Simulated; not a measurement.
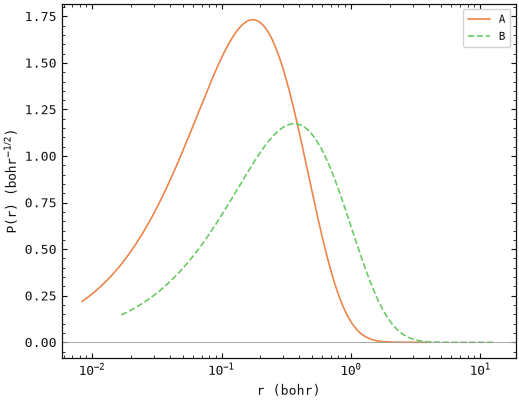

Two nuclei with the same 2 electrons, 1s2, were computed: C⁴⁺; Li⁺. All numbers are computed, not measured: non-relativistic Kohn-Sham, LDA (Slater exchange, Perdew-Wang correlation), spin-unpolarised, spherical densities, point nucleus (the in-house radial solver).

The plot shows P(r) = r R(r) of the 1s orbital in both runs.

Q: Which curve belongs to which run?

Answer: A is C⁴⁺ (⟨r⟩ = 0.270 bohr, eigenvalue −354.7 eV); B is Li⁺ (⟨r⟩ = 0.585 bohr, eigenvalue −59.6 eV). The larger nuclear charge pulls the orbital in.

Of two timed runs behind this, the shorter took 0.27 s of wall time and the longer 0.28 s, on one thread (processor not recorded).
